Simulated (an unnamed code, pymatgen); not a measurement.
**Simulating diffraction from Zn2Ga**

Wanted: positions, intensities and indices of the lines of Zn2Ga. A made-up structure: cell and coordinates come from a PBE relaxation of a made-up starting structure.

Library: pymatgen 2026.9.24; kinematic powder X-ray diffraction, neutral independent atoms without anomalous dispersion, Lorentz-polarisation factor of an unpolarised beam without monochromator. For the neutron runs: kinematic powder neutron diffraction, constant wavelength, bound coherent scattering lengths of natural elements, Lorentz factor 1/(sin² θ cos θ), nuclear scattering alone.

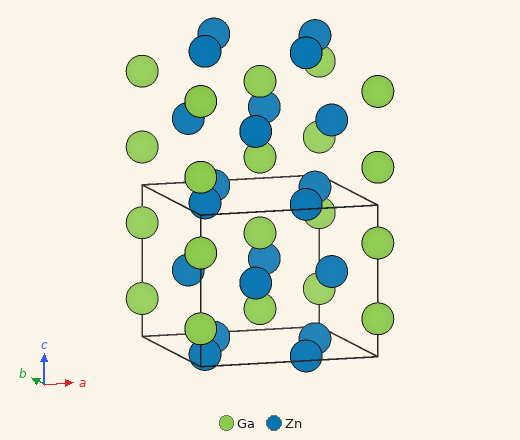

The cell (gallium green, zinc blue).

## Run 1: Mo Kα1 X-rays, λ = 0.7093 Å

Contents of run.py:

```python
from pymatgen.analysis.diffraction.xrd import XRDCalculator
from pymatgen.core import Lattice, Structure

s = Structure.from_spacegroup(
    "I4/mcm", Lattice.tetragonal(6.34569, 5.23276),
    ["Ga", "Zn"],
    [[0, 0, 0.25],
     [0.35745, 0.14255, 0.5]], tol=1e-3)
print(s.composition.formula, "|", len(s), "sites | density %.3f g/cm^3" % s.density)
calc = XRDCalculator(wavelength="MoKa1")
pat = calc.get_pattern(s, two_theta_range=(1, 40))
rows = sorted(zip(pat.y, pat.x, pat.d_hkls, pat.hkls), key=lambda r: -r[0])[:25]
print("the strongest lines\n     I   2theta       d  hkl")
for i, tt, d, hkls in rows:
    print("%6.1f %8.3f %7.4f  " % (i, tt, d) + " ".join("(" + " ".join(map(str, h["hkl"])) + ")x%d" % h["multiplicity"] for h in hkls))
```

```console
$ python run.py
```

```text
Zn8 Ga4 | 12 sites | density 6.322 g/cm^3
the strongest lines
     I   2theta       d  hkl
 100.0   16.346  2.4946  (2 1 1)x16
  54.6   20.359  2.0067  (3 1 0)x8
  54.0   18.055  2.2602  (1 1 2)x8
  27.8   30.311  1.3565  (4 0 2)x8
  25.8   20.238  2.0186  (2 0 2)x8
  21.5   27.615  1.4860  (2 1 3)x16
  20.8   31.701  1.2985  (3 3 2)x8
  14.8   37.764  1.0959  (3 1 4)x16
  13.5   35.938  1.1496  (5 2 1)x16
  10.2   18.190  2.2435  (2 2 0)x4
   9.9   24.550  1.6682  (3 2 1)x16
   8.3   28.948  1.4189  (4 2 0)x8
   7.0   31.459  1.3082  (0 0 4)x2
   6.9   12.835  3.1728  (2 0 0)x4
   6.4   24.038  1.7031  (2 2 2)x8
   6.2   36.861  1.1218  (4 4 0)x4
   5.8   15.581  2.6164  (0 0 2)x2
   4.5   33.115  1.2445  (5 1 0)x8
   4.0   27.796  1.4765  (4 1 1)x16
   3.6   33.269  1.2389  (3 2 3)x16
   3.5   39.185  1.0576  (6 0 0)x4
   2.7    9.067  4.4871  (1 1 0)x4
   2.3   36.579  1.1301  (2 2 4)x8
   2.2   33.038  1.2473  (4 2 2)x16
   2.0   36.791  1.1238  (5 1 2)x16
```

Run time: 1.1 s on 4 threads of Arm Neoverse V2 (shared host), peak memory 0.19 GiB.

25 lines are printed; the strongest is 211 at 16.35° (d = 2.495 Å).

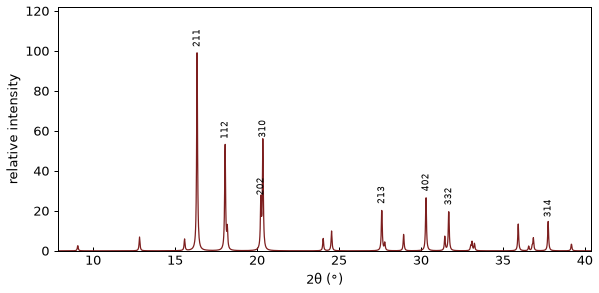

## Run 2: neutrons of λ = 2.52 Å

Contents of run.py:

```python
from pymatgen.analysis.diffraction.neutron import NDCalculator
from pymatgen.core import Lattice, Structure

s = Structure.from_spacegroup(
    "I4/mcm", Lattice.tetragonal(6.34569, 5.23276),
    ["Ga", "Zn"],
    [[0, 0, 0.25],
     [0.35745, 0.14255, 0.5]], tol=1e-3)
print(s.composition.formula, "|", len(s), "sites | density %.3f g/cm^3" % s.density)
calc = NDCalculator(wavelength=2.52, debye_waller_factors={"Ga": 0.4, "Zn": 0.6})
pat = calc.get_pattern(s, two_theta_range=(10, 80))
print("two_theta,d_spacing,intensity,reflections")
for tt, d, i, hkls in zip(pat.x, pat.d_hkls, pat.y, pat.hkls):
    if i < 0.5:
        continue
    print(f"{tt:.3f},{d:.4f},{i:.2f}," + " ".join("(" + " ".join(map(str, h["hkl"])) + ")x%d" % h["multiplicity"] for h in hkls))
```

```console
$ python run.py
```

```text
Zn8 Ga4 | 12 sites | density 6.322 g/cm^3
two_theta,d_spacing,intensity,reflections
32.617,4.4871,8.26,(1 1 0)x4
46.797,3.1728,12.12,(2 0 0)x4
57.577,2.6164,2.93,(0 0 2)x2
60.674,2.4946,100.00,(2 1 1)x16
67.762,2.2602,78.48,(1 1 2)x8
68.335,2.2435,17.40,(2 2 0)x4
77.247,2.0186,45.81,(2 0 2)x8
77.791,2.0067,88.34,(3 1 0)x8
```

It took 1.1 s on 4 threads of Arm Neoverse V2, on a shared host, peak memory 0.19 GiB.

8 lines are printed; the strongest is 211 at 60.67° (d = 2.495 Å).

## Run 3: Cu Kα (mean) X-rays, λ = 1.54184 Å

sample.cif:

```cif
data_sample
_cell_length_a 6.34569
_cell_length_b 6.34569
_cell_length_c 5.23276
_cell_angle_alpha 90.0000
_cell_angle_beta 90.0000
_cell_angle_gamma 90.0000
_space_group_name_H-M_alt 'I4/mcm'
_space_group_IT_number 140
loop_
_space_group_symop_operation_xyz
  'x,y,z'
  '-x,-y,-z'
  '-y,x,z'
  'y,-x,-z'
  '-x,-y,z'
  'x,y,-z'
  'y,-x,z'
  '-y,x,-z'
  'x,-y,-z+1/2'
  '-x,y,z+1/2'
  '-y,-x,-z+1/2'
  'y,x,z+1/2'
  '-x,y,-z+1/2'
  'x,-y,z+1/2'
  'y,x,-z+1/2'
  '-y,-x,z+1/2'
  'x+1/2,y+1/2,z+1/2'
  '-x+1/2,-y+1/2,-z+1/2'
  '-y+1/2,x+1/2,z+1/2'
  'y+1/2,-x+1/2,-z+1/2'
  '-x+1/2,-y+1/2,z+1/2'
  'x+1/2,y+1/2,-z+1/2'
  'y+1/2,-x+1/2,z+1/2'
  '-y+1/2,x+1/2,-z+1/2'
  'x+1/2,-y+1/2,-z'
  '-x+1/2,y+1/2,z'
  '-y+1/2,-x+1/2,-z'
  'y+1/2,x+1/2,z'
  '-x+1/2,y+1/2,-z'
  'x+1/2,-y+1/2,z'
  'y+1/2,x+1/2,-z'
  '-y+1/2,-x+1/2,z'
loop_
_atom_site_label
_atom_site_type_symbol
_atom_site_fract_x
_atom_site_fract_y
_atom_site_fract_z
_atom_site_occupancy
  Ga1 Ga 0.000000 0.000000 0.250000 1
  Zn1 Zn 0.35745 0.14255 0.500000 1
```

Contents of run.py:

```python
from pymatgen.analysis.diffraction.xrd import XRDCalculator
from pymatgen.core import Structure

s = Structure.from_file("sample.cif")
print(s.composition.formula, "|", len(s), "sites | density %.3f g/cm^3" % s.density)
calc = XRDCalculator(wavelength="CuKa", debye_waller_factors={"Ga": 1.25, "Zn": 1.53})
pat = calc.get_pattern(s, two_theta_range=(5, 75))
print("2theta      d       I   hkl x multiplicity")
for tt, d, i, hkls in zip(pat.x, pat.d_hkls, pat.y, pat.hkls):
    if i >= 0.5:
        print("%7.3f %7.4f %7.2f  " % (tt, d, i) + " ".join("(" + " ".join(map(str, h["hkl"])) + ")x%d" % h["multiplicity"] for h in hkls))
```

```console
$ python run.py
```

```text
Zn8 Ga4 | 12 sites | density 6.322 g/cm^3
2theta      d       I   hkl x multiplicity
 19.786  4.4871    3.31  (1 1 0)x4
 28.124  3.1728    7.72  (2 0 0)x4
 34.273  2.6164    5.78  (0 0 2)x2
 36.002  2.4946  100.00  (2 1 1)x16
 39.886  2.2602   52.17  (1 1 2)x8
 40.195  2.2435    9.92  (2 2 0)x4
 44.904  2.0186   23.50  (2 0 2)x8
 45.185  2.0067   49.17  (3 1 0)x8
 53.828  1.7031    5.23  (2 2 2)x8
 55.051  1.6682    7.60  (3 2 1)x16
 58.149  1.5864    1.16  (4 0 0)x4
 62.502  1.4860   14.84  (2 1 3)x16
 62.949  1.4765    2.76  (4 1 1)x16
 65.818  1.4189    5.71  (4 2 0)x8
 69.264  1.3565   18.01  (4 0 2)x8
 72.215  1.3082    4.37  (0 0 4)x2
 72.841  1.2985   12.97  (3 3 2)x8
```

It took 1.1 s on 4 threads of Arm Neoverse V2, with other jobs on the host, peak memory 0.2 GiB.

17 lines are printed; the strongest is 211 at 36.00° (d = 2.495 Å).

**Reading.** The cell of run 1 is tetragonal, I4/mcm. All indices obey h+k+l=2n, so the lattice is body-centred (I). Further conditions: 0kl: l=2n (conditions on zones mark glide planes, those on rows screw axes). Absences alone leave I4cm, I-4c2 and I4/mcm; intensities must choose among them.

[Logs are printed without paths, hosts, clocks, repeated set-up lines and the standing remarks that a program may print on its own settings, such as how far it seeks lower states.]

[A formula made up here can match a known compound.]
